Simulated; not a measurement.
A series of calculations on Zn2SiN2H8O3

## 1. Relaxation

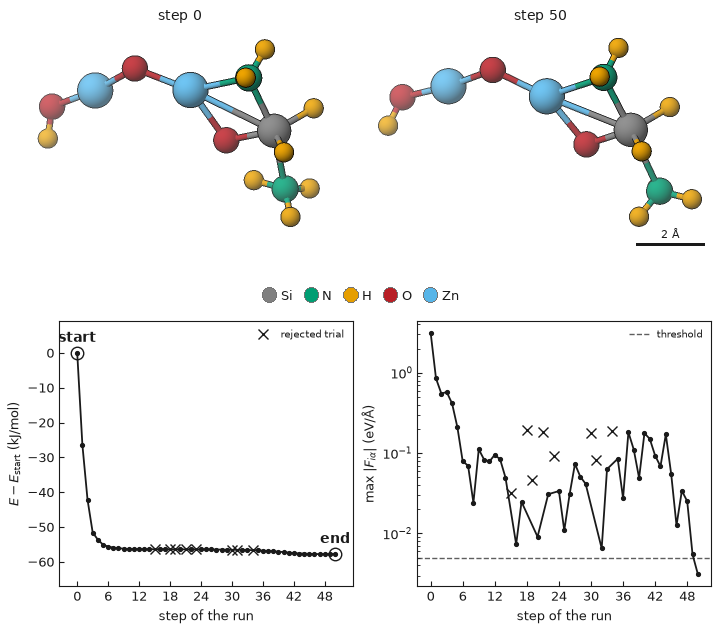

First and last geometry of a relaxation of Zn₂SiN₂H₈O₃ (started from a transition state, displaced along its imaginary mode), with the history of the run. A ball-and-stick model, seen at a tilt.

All numbers below come from RKS PBE0-D4/def2-TZVP. (force threshold 0.005 eV/Å; at most 200 steps)

Question: Did the run converge, and what did it change?

Answer: It converged. The largest move after the best rigid fit is that of an H atom, 1.47 Å. Largest moves by element: H 1.47 Å, N 0.45 Å, O 0.41 Å, Zn 0.27 Å, Si 0.12 Å. Among the contacts that change: H–O 1.496 → 2.663 Å, N–Si 2.017 → 2.186 Å, Si–Zn 2.781 → 2.715 Å, N–Zn 2.033 → 2.097 Å. Bond angles that change, for instance: Si–N–H 75.2° → 106.1°, N–Si–N 164.5° → 177.7°, N–Zn–O 143.2° → 130.9°. Over 42 accepted moves (50 points after the start) the energy falls by 57.8 kJ/mol. Largest force component: 3.1 eV/Å at the start, 0.0031 eV/Å at the end. The line search rejected the trial steps at points 15, 18, 19, 21, 23, 30, 31, 34 of the run, counted from 0.

```json
{"step": "0", "E − E(0), kJ/mol": "0.00", "largest force component, eV/Å": "3.1398", "note": ""}
{"step": "1", "E − E(0), kJ/mol": "-26.36", "largest force component, eV/Å": "0.8497", "note": ""}
{"step": "2", "E − E(0), kJ/mol": "-42.15", "largest force component, eV/Å": "0.5507", "note": ""}
{"step": "3", "E − E(0), kJ/mol": "-51.58", "largest force component, eV/Å": "0.5756", "note": ""}
{"step": "4", "E − E(0), kJ/mol": "-53.62", "largest force component, eV/Å": "0.4165", "note": ""}
{"step": "5", "E − E(0), kJ/mol": "-55.05", "largest force component, eV/Å": "0.2102", "note": ""}
{"step": "6", "E − E(0), kJ/mol": "-55.63", "largest force component, eV/Å": "0.0787", "note": ""}
{"step": "7", "E − E(0), kJ/mol": "-55.88", "largest force component, eV/Å": "0.0700", "note": ""}
{"step": "8", "E − E(0), kJ/mol": "-56.07", "largest force component, eV/Å": "0.0241", "note": ""}
{"step": "9", "E − E(0), kJ/mol": "-56.21", "largest force component, eV/Å": "0.1116", "note": ""}
{"step": "10", "E − E(0), kJ/mol": "-56.28", "largest force component, eV/Å": "0.0831", "note": ""}
{"step": "12", "E − E(0), kJ/mol": "-56.33", "largest force component, eV/Å": "0.0955", "note": ""}
{"step": "14", "E − E(0), kJ/mol": "-56.37", "largest force component, eV/Å": "0.0497", "note": ""}
{"step": "16", "E − E(0), kJ/mol": "-56.38", "largest force component, eV/Å": "0.0073", "note": ""}
{"step": "18", "E − E(0), kJ/mol": "-56.35", "largest force component, eV/Å": "0.1948", "note": "rejected"}
{"step": "21", "E − E(0), kJ/mol": "-56.36", "largest force component, eV/Å": "0.1851", "note": "rejected"}
{"step": "23", "E − E(0), kJ/mol": "-56.41", "largest force component, eV/Å": "0.0932", "note": "rejected"}
{"step": "25", "E − E(0), kJ/mol": "-56.43", "largest force component, eV/Å": "0.0109", "note": ""}
{"step": "27", "E − E(0), kJ/mol": "-56.46", "largest force component, eV/Å": "0.0733", "note": ""}
{"step": "29", "E − E(0), kJ/mol": "-56.52", "largest force component, eV/Å": "0.0414", "note": ""}
{"step": "31", "E − E(0), kJ/mol": "-56.46", "largest force component, eV/Å": "0.0833", "note": "rejected"}
{"step": "33", "E − E(0), kJ/mol": "-56.62", "largest force component, eV/Å": "0.0632", "note": ""}
{"step": "35", "E − E(0), kJ/mol": "-56.62", "largest force component, eV/Å": "0.0852", "note": ""}
{"step": "37", "E − E(0), kJ/mol": "-56.84", "largest force component, eV/Å": "0.1817", "note": ""}
{"step": "39", "E − E(0), kJ/mol": "-57.07", "largest force component, eV/Å": "0.0490", "note": ""}
{"step": "42", "E − E(0), kJ/mol": "-57.48", "largest force component, eV/Å": "0.0932", "note": ""}
{"step": "44", "E − E(0), kJ/mol": "-57.61", "largest force component, eV/Å": "0.1709", "note": ""}
{"step": "46", "E − E(0), kJ/mol": "-57.74", "largest force component, eV/Å": "0.0126", "note": ""}
{"step": "48", "E − E(0), kJ/mol": "-57.77", "largest force component, eV/Å": "0.0252", "note": ""}
{"step": "50", "E − E(0), kJ/mol": "-57.78", "largest force component, eV/Å": "0.0031", "note": ""}
```

## 2. Relaxation

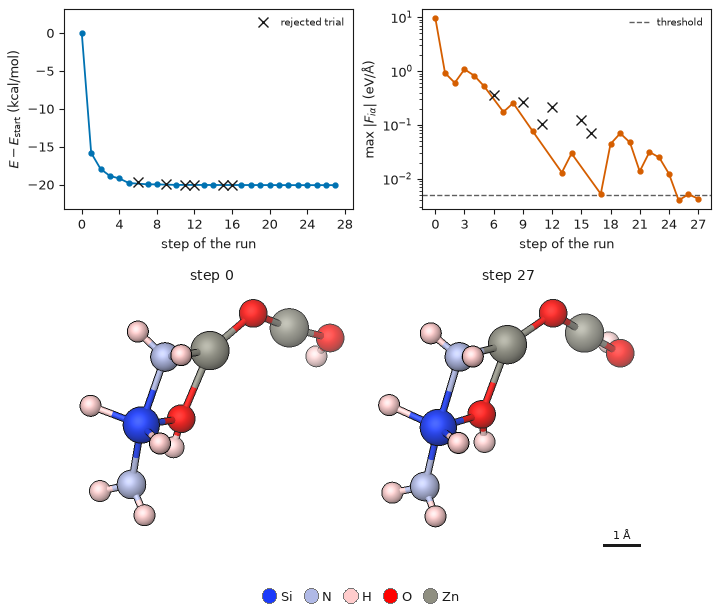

First and last geometry of a relaxation of Zn₂SiN₂H₈O₃ (started from a transition state, displaced along its imaginary mode), with the history of the run. A ball-and-stick model, seen from a free direction.

Theory: RKS PBE0-D4/def2-TZVP. Settings: force threshold 0.005 eV/Å; at most 200 steps.

> Did the run converge, and what did it change?

It converged. The largest move after the best rigid fit is that of an H atom, 0.52 Å. Largest moves by element: H 0.52 Å, O 0.45 Å, Zn 0.23 Å, N 0.13 Å, Si 0.13 Å. Some distances before and after: H–O 0.854 → 0.963 Å, N–Si 1.843 → 1.771 Å, N–Si 2.028 → 2.098 Å, N–Zn 1.963 → 1.922 Å. Bond angles that change, for instance: H–O–Zn 167.0° → 145.1°, Si–O–H 90.6° → 109.2°, N–Si–O 80.3° → 94.7°. Over 21 accepted moves (27 points after the start) the energy falls by 20.1 kcal/mol. The largest force component goes from 9.7 to 0.0043 eV/Å. The line search rejected the trial steps at points 6, 9, 11, 12, 15, 16 of the run, counted from 0.

## 3. Path

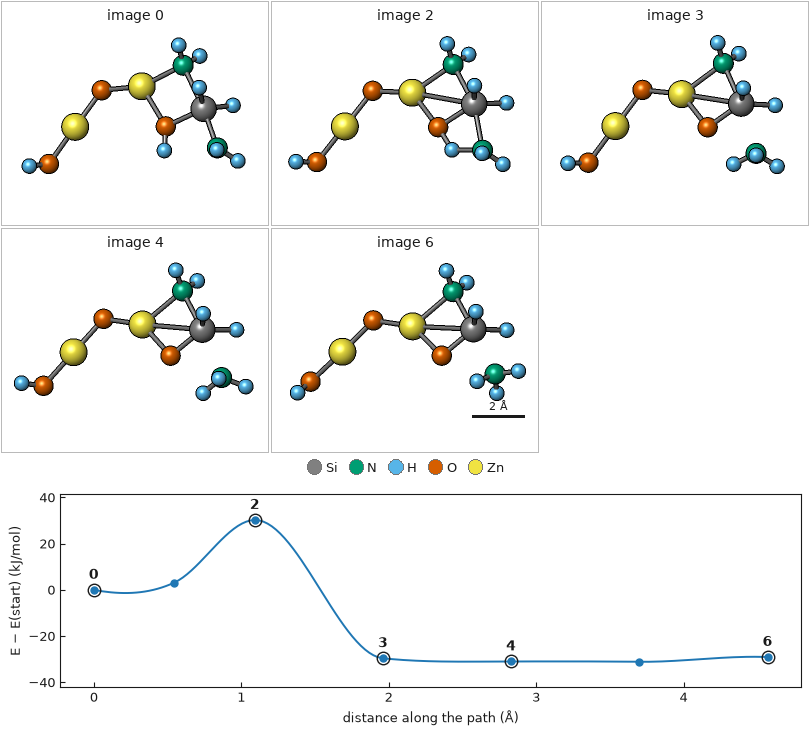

A nudged-elastic-band calculation for Zn$_{2}$SiN$_{2}$H$_{8}$O$_{3}$. Images are numbered from 0 (start) to 6 (end). A ball-and-stick model, seen at a tilt.

These are results of an electronic-structure code, RKS PBE0-D4/def2-SVP, not measurements. Set-up: 5 movable images; climbing image.

What happens along the path, and what is the barrier?

A hydrogen atom shifts from one atom to another. Breaking: H–O (0.96 → 2.66 Å). Forming: H–N (2.35 → 1.01 Å). The energy climbs by 30.2 kJ/mol to image 2 and then falls by 59.3 kJ/mol, so the end point sits at −29.1 kJ/mol. Image 5 lies below both ends, at −31.1 kJ/mol, so an end isn't at the bottom of its valley. The band converged in 16 iterations. The largest component of the band force went from 4.6 to 0.042 eV/Å. The climbing image converged on the top of the path. The largest force component is 0.45 eV/Å at the start and 0.62 eV/Å at the end; unless such forces sit on atoms held in place, that end is no minimum, and the barrier measured from it can be far off.

Run times: 3 timed runs behind this (inputs of 16 atoms) took 1.9 to 7.3 min of wall time each, on one NVIDIA H100 GPU, with 5 threads of AMD EPYC 7R13. Launch command: `dft run in.yaml --threads 5 --pin off --events-out ev --progress --plain --max-ram 66560MiB --backend cuda --devices 0, --max-vram 37GiB`. The hosts and some GPUs were shared, and the program was a development build.
